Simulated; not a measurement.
## Run report: C5H10O, geometry relaxation (part 1 of 2)

- system: C5H10O
- method: HF/3-21G, RHF

The geometry comes from this level: PBE0-D4/def2-TZVP. Figures and captions count atoms from 1; the log counts them from 0 in places.

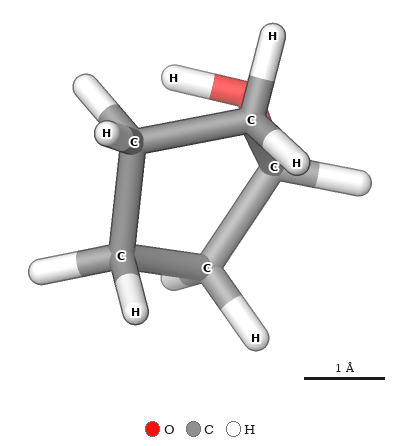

Fig. 1: The input geometry (stick view, seen at a tilt). Bond lengths as drawn: C–C 1.52 to 1.54 Å, C–H 1.09 to 1.10 Å, C–O 1.42 Å and H–O 0.96 Å.

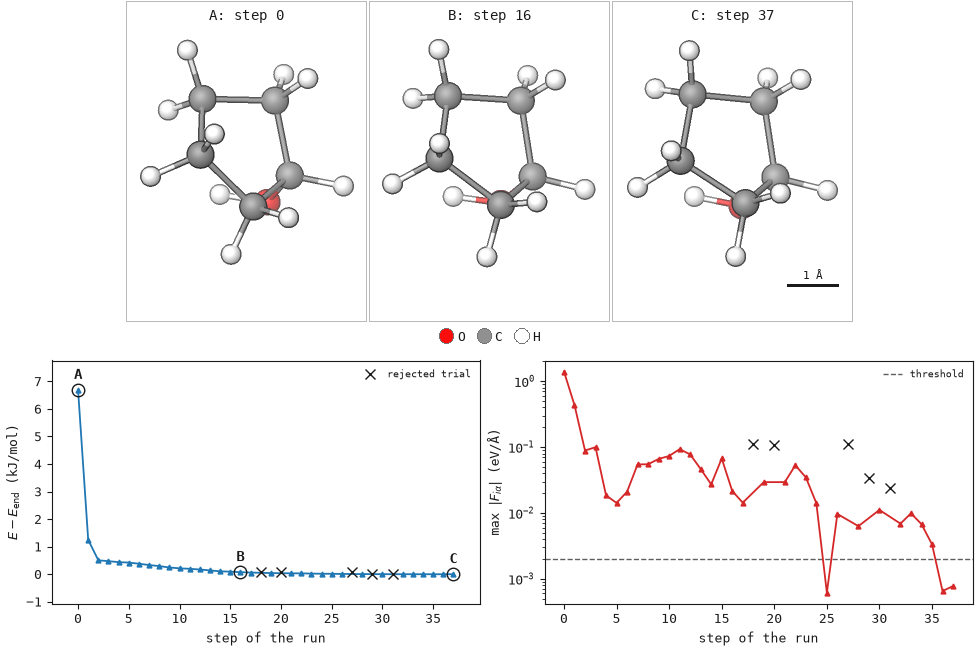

Fig. 2: Frames of the relaxation (ball-and-stick view, seen at a tilt) above the curves, on which the letters mark them (the first geometry is step 0 here and step 1 in the log).

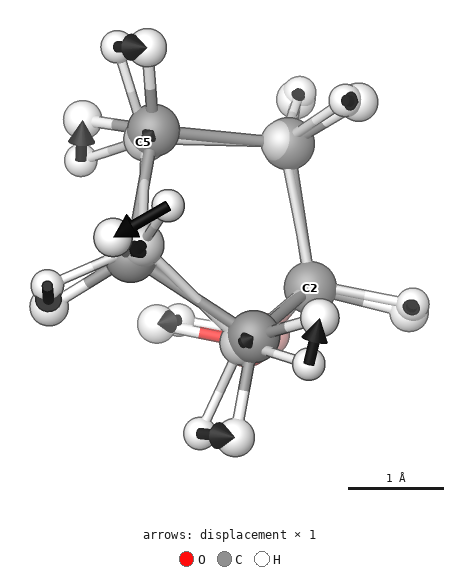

Fig. 3: Start (faint) and end (solid) with the displacements as black arrows, at true length (ball-and-stick view, seen at a tilt). The two geometries are laid on each other by the best rigid fit. Over 37 geometry steps the energy falls by 6.69 kJ/mol. The largest force component goes from 1.4 to 0.00078 eV/Å. The line search rejected the trial steps at points 18, 20, 27, 29, 31 (counted from 0) and went back. The atom that moves furthest after the best rigid fit is H11 (0.70 Å). By element the largest moves are H 0.70 Å, O 0.26 Å, C 0.23 Å. Distances before and after: C4–C5 1.532 → 1.570 Å, C5–C6 1.525 → 1.557 Å, O1–C2 1.419 → 1.444 Å, C2–H8 1.091 → 1.078 Å. Among the angles that change: C3–C4–H11 112.8° → 110.4°, H9–C3–H10 106.7° → 109.0°, C4–C5–C6 103.2° → 105.6°. (Atoms are counted from 1 in the order of the input.)

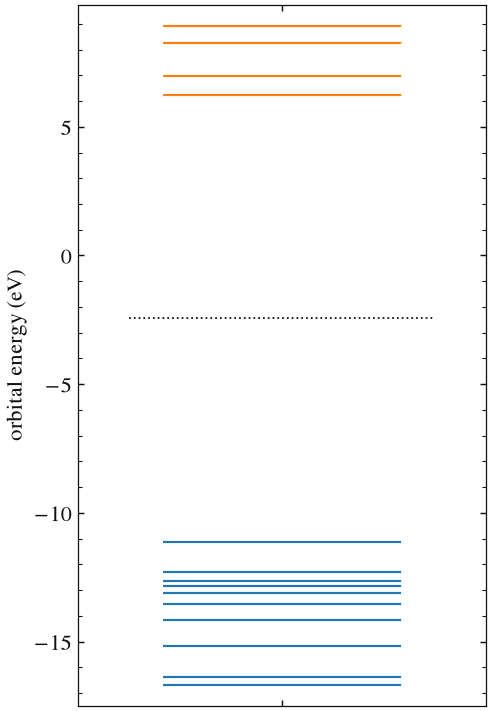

Fig. 4: Orbital energies near the frontier; the dotted line parts filled from empty levels, and levels within 0.02 eV of each other stand side by side. Highest filled −11.12 eV, lowest empty 6.25 eV, 17.37 eV apart.

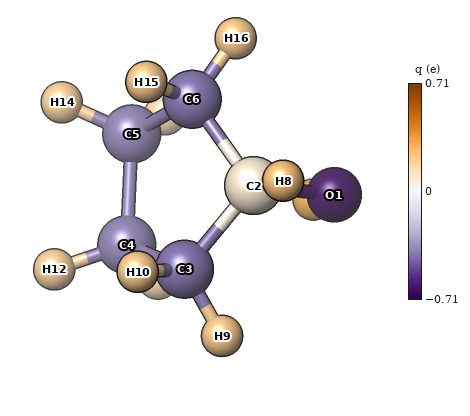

Fig. 5: Mulliken charges, as the colour of each atom (ball-and-stick view, seen at a tilt; atoms are numbered from 1 in the order of the input). By element: O −0.68, C −0.44 to +0.08 and H +0.21 to +0.37 e.

The input that produced these results follows, with the program's output.

**The input**
```yaml
basis:
  gaussian:
    orbitals: 3-21G.json
crystal:
  periodic: [false, false, false]
  atoms:
    - {symbol: O, position_ang: [0.395280, 2.037580, 0.510240]}
    - {symbol: C, position_ang: [0.339420, 0.684520, 0.932600]}
    - {symbol: C, position_ang: [1.267900, -0.226220, 0.110430]}
    - {symbol: C, position_ang: [0.367510, -0.975980, -0.894860]}
    - {symbol: C, position_ang: [-1.024560, -0.356480, -0.734960]}
    - {symbol: C, position_ang: [-1.046780, 0.080720, 0.725460]}
    - {symbol: H, position_ang: [0.157330, 2.074940, -0.420280]}
    - {symbol: H, position_ang: [0.623740, 0.716690, 1.985710]}
    - {symbol: H, position_ang: [2.030600, 0.385540, -0.375750]}
    - {symbol: H, position_ang: [1.796190, -0.926660, 0.761020]}
    - {symbol: H, position_ang: [0.737580, -0.915300, -1.920000]}
    - {symbol: H, position_ang: [0.324400, -2.038130, -0.639810]}
    - {symbol: H, position_ang: [-1.139870, 0.513970, -1.392260]}
    - {symbol: H, position_ang: [-1.830240, -1.045770, -0.993960]}
    - {symbol: H, position_ang: [-1.160320, -0.798390, 1.369600]}
    - {symbol: H, position_ang: [-1.838180, 0.788950, 0.976830]}
hamiltonian:
  xc: hf
relax:
  f_tol: 0.002
output: {orbitals: {seedname: orbitals}}
```

Launched with:
```bash
dft run job.yaml --threads 1 --pin off --max-ram 3480MiB --events-out events.jsonl --progress --plain --runs-dir runs
```

**Output**
```
The last accepted step is kept in runs//last_step.txt (removed where the run ends without a failure and the disk answers)
Functional definition: HF
  name "HF"
  exchange = exact_x
  correlation = 0
1002 factors; integrals over basis functions are off by at most 4.7e-4 eV
mean field evaluation 1: about -7303.8566 eV, gradient 3.2e1 eV
mean field evaluation 2: about -7304.2690 eV, gradient 3.2e1 eV
mean field evaluation 4: about -7306.7931 eV, gradient 3.3e0 eV
mean field evaluation 8: about -7306.8215 eV, gradient 8.2e-5 eV
mean field -7306.82148842 eV, -268.5207369580 hartree, gradient 2.0e-5 eV, S^2 0.000000; 0 other end points of the search recorded, 0 dependent functions left out
the calculation of the forces begins
reference -7306.82148842 eV, -268.5207369580 hartree; 24, 24 occupied and 50, 50 virtual orbitals, 1002 factors
relax step   1: F+E_penalty+E_count = -7306.82148842 eV  Δ(F+E_penalty+E_count) = +0.000e0 eV  max|allowed force component| = 1.403e0 eV/Å  Δτ_max = 0.0000 Å  (33 SCF iters, accepted)
these checks for a lower state are left out or cut short: starts, cluster_reference, orbital_swaps, neighbouring_geometries, increment
1002 factors; integrals over basis functions are off by at most 4.7e-4 eV
mean field evaluation 16: about -7306.8779 eV, gradient 7.0e-3 eV
mean field -7306.87788130 eV, -268.5228093581 hartree, gradient 2.6e-5 eV, S^2 0.000000; 0 other end points of the search recorded, 0 dependent functions left out
[... from here on the field's lines of each further geometry are left out, up to the last ...]
relax step   2: F+E_penalty+E_count = -7306.87788130 eV  Δ(F+E_penalty+E_count) = -5.639e-2 eV  max|allowed force component| = 4.338e-1 eV/Å  Δτ_max = 0.0288 Å  (33 SCF iters, accepted)
relax step   3: F+E_penalty+E_count = -7306.88556347 eV  Δ(F+E_penalty+E_count) = -7.682e-3 eV  max|allowed force component| = 8.878e-2 eV/Å  Δτ_max = 0.0115 Å  (34 SCF iters, accepted)
relax step   4: F+E_penalty+E_count = -7306.88588848 eV  Δ(F+E_penalty+E_count) = -3.250e-4 eV  max|allowed force component| = 9.975e-2 eV/Å  Δτ_max = 0.0077 Å  (35 SCF iters, accepted)
relax step   5: F+E_penalty+E_count = -7306.88625243 eV  Δ(F+E_penalty+E_count) = -3.639e-4 eV  max|allowed force component| = 1.851e-2 eV/Å  Δτ_max = 0.0034 Å  (35 SCF iters, accepted)
relax step   6: F+E_penalty+E_count = -7306.88641307 eV  Δ(F+E_penalty+E_count) = -1.606e-4 eV  max|allowed force component| = 1.422e-2 eV/Å  Δτ_max = 0.0116 Å  (34 SCF iters, accepted)
relax step   7: F+E_penalty+E_count = -7306.88685272 eV  Δ(F+E_penalty+E_count) = -4.396e-4 eV  max|allowed force component| = 2.105e-2 eV/Å  Δτ_max = 0.0327 Å  (33 SCF iters, accepted)
relax step   8: F+E_penalty+E_count = -7306.88734708 eV  Δ(F+E_penalty+E_count) = -4.944e-4 eV  max|allowed force component| = 5.457e-2 eV/Å  Δτ_max = 0.0510 Å  (33 SCF iters, accepted)
relax step   9: F+E_penalty+E_count = -7306.88773230 eV  Δ(F+E_penalty+E_count) = -3.852e-4 eV  max|allowed force component| = 5.502e-2 eV/Å  Δτ_max = 0.0235 Å  (35 SCF iters, accepted)
relax step  10: F+E_penalty+E_count = -7306.88826516 eV  Δ(F+E_penalty+E_count) = -5.329e-4 eV  max|allowed force component| = 6.613e-2 eV/Å  Δτ_max = 0.0470 Å  (34 SCF iters, accepted)
relax step  11: F+E_penalty+E_count = -7306.88857158 eV  Δ(F+E_penalty+E_count) = -3.064e-4 eV  max|allowed force component| = 7.339e-2 eV/Å  Δτ_max = 0.0404 Å  (33 SCF iters, accepted)
relax step  12: F+E_penalty+E_count = -7306.88876840 eV  Δ(F+E_penalty+E_count) = -1.968e-4 eV  max|allowed force component| = 9.312e-2 eV/Å  Δτ_max = 0.0407 Å  (33 SCF iters, accepted)
relax step  13: F+E_penalty+E_count = -7306.88902000 eV  Δ(F+E_penalty+E_count) = -2.516e-4 eV  max|allowed force component| = 7.739e-2 eV/Å  Δτ_max = 0.0224 Å  (33 SCF iters, accepted)
relax step  14: F+E_penalty+E_count = -7306.88935489 eV  Δ(F+E_penalty+E_count) = -3.349e-4 eV  max|allowed force component| = 4.650e-2 eV/Å  Δτ_max = 0.0304 Å  (33 SCF iters, accepted)
relax step  15: F+E_penalty+E_count = -7306.88970888 eV  Δ(F+E_penalty+E_count) = -3.540e-4 eV  max|allowed force component| = 2.718e-2 eV/Å  Δτ_max = 0.0509 Å  (33 SCF iters, accepted)
relax step  16: F+E_penalty+E_count = -7306.88983296 eV  Δ(F+E_penalty+E_count) = -1.241e-4 eV  max|allowed force component| = 6.723e-2 eV/Å  Δτ_max = 0.0759 Å  (33 SCF iters, accepted)
relax step  17: F+E_penalty+E_count = -7306.89002315 eV  Δ(F+E_penalty+E_count) = -1.902e-4 eV  max|allowed force component| = 2.159e-2 eV/Å  Δτ_max = 0.0109 Å  (35 SCF iters, accepted)
relax step  18: F+E_penalty+E_count = -7306.89016157 eV  Δ(F+E_penalty+E_count) = -1.384e-4 eV  max|allowed force component| = 1.433e-2 eV/Å  Δτ_max = 0.0275 Å  (34 SCF iters, accepted)
relax step  19: F+E_penalty+E_count = -7306.88990227 eV  Δ(F+E_penalty+E_count) = +2.593e-4 eV  max|allowed force component| = 1.106e-1 eV/Å  Δτ_max = 0.1083 Å  (32 SCF iters, rejected (line search))
relax step  20: F+E_penalty+E_count = -7306.89036133 eV  Δ(F+E_penalty+E_count) = -1.998e-4 eV  max|allowed force component| = 2.941e-2 eV/Å  Δτ_max = 0.0515 Å  (34 SCF iters, accepted)
relax step  21: F+E_penalty+E_count = -7306.89003550 eV  Δ(F+E_penalty+E_count) = +3.258e-4 eV  max|allowed force component| = 1.064e-1 eV/Å  Δτ_max = 0.0822 Å  (33 SCF iters, rejected (line search))
relax step  22: F+E_penalty+E_count = -7306.89046808 eV  Δ(F+E_penalty+E_count) = -1.067e-4 eV  max|allowed force component| = 2.942e-2 eV/Å  Δτ_max = 0.0341 Å  (33 SCF iters, accepted)
relax step  23: F+E_penalty+E_count = -7306.89047570 eV  Δ(F+E_penalty+E_count) = -7.628e-6 eV  max|allowed force component| = 5.298e-2 eV/Å  Δτ_max = 0.0463 Å  (34 SCF iters, accepted)
relax step  24: F+E_penalty+E_count = -7306.89056712 eV  Δ(F+E_penalty+E_count) = -9.142e-5 eV  max|allowed force component| = 3.475e-2 eV/Å  Δτ_max = 0.0070 Å  (34 SCF iters, accepted)
relax step  25: F+E_penalty+E_count = -7306.89061769 eV  Δ(F+E_penalty+E_count) = -5.056e-5 eV  max|allowed force component| = 1.409e-2 eV/Å  Δτ_max = 0.0026 Å  (34 SCF iters, accepted)
relax step  26: F+E_penalty+E_count = -7306.89064254 eV  Δ(F+E_penalty+E_count) = -2.486e-5 eV  max|allowed force component| = 6.168e-4 eV/Å  Δτ_max = 0.0053 Å  (34 SCF iters, accepted)
relax step  27: F+E_penalty+E_count = -7306.89069750 eV  Δ(F+E_penalty+E_count) = -5.495e-5 eV  max|allowed force component| = 9.663e-3 eV/Å  Δτ_max = 0.0248 Å  (34 SCF iters, accepted)
relax step  28: F+E_penalty+E_count = -7306.88988903 eV  Δ(F+E_penalty+E_count) = +8.085e-4 eV  max|allowed force component| = 1.106e-1 eV/Å  Δτ_max = 0.1058 Å  (33 SCF iters, rejected (line search))
relax step  29: F+E_penalty+E_count = -7306.89074447 eV  Δ(F+E_penalty+E_count) = -4.697e-5 eV  max|allowed force component| = 6.310e-3 eV/Å  Δτ_max = 0.0250 Å  (34 SCF iters, accepted)
relax step  30: F+E_penalty+E_count = -7306.89071240 eV  Δ(F+E_penalty+E_count) = +3.207e-5 eV  max|allowed force component| = 3.418e-2 eV/Å  Δτ_max = 0.0497 Å  (34 SCF iters, rejected (line search))
relax step  31: F+E_penalty+E_count = -7306.89077590 eV  Δ(F+E_penalty+E_count) = -3.143e-5 eV  max|allowed force component| = 1.114e-2 eV/Å  Δτ_max = 0.0243 Å  (34 SCF iters, accepted)
relax step  32: F+E_penalty+E_count = -7306.89074894 eV  Δ(F+E_penalty+E_count) = +2.696e-5 eV  max|allowed force component| = 2.416e-2 eV/Å  Δτ_max = 0.0397 Å  (34 SCF iters, rejected (line search))
relax step  33: F+E_penalty+E_count = -7306.89079306 eV  Δ(F+E_penalty+E_count) = -1.716e-5 eV  max|allowed force component| = 6.886e-3 eV/Å  Δτ_max = 0.0194 Å  (34 SCF iters, accepted)
relax step  34: F+E_penalty+E_count = -7306.89079493 eV  Δ(F+E_penalty+E_count) = -1.871e-6 eV  max|allowed force component| = 9.894e-3 eV/Å  Δτ_max = 0.0112 Å  (34 SCF iters, accepted)
relax step  35: F+E_penalty+E_count = -7306.89079927 eV  Δ(F+E_penalty+E_count) = -4.339e-6 eV  max|allowed force component| = 6.760e-3 eV/Å  Δτ_max = 0.0029 Å  (35 SCF iters, accepted)
relax step  36: F+E_penalty+E_count = -7306.89080170 eV  Δ(F+E_penalty+E_count) = -2.432e-6 eV  max|allowed force component| = 3.344e-3 eV/Å  Δτ_max = 0.0010 Å  (35 SCF iters, accepted)
```

The run behind this (16 atoms in its input) took 46 s of wall time on one thread of Arm Neoverse V2. The host was shared, so the time is rough. The program was a development build.
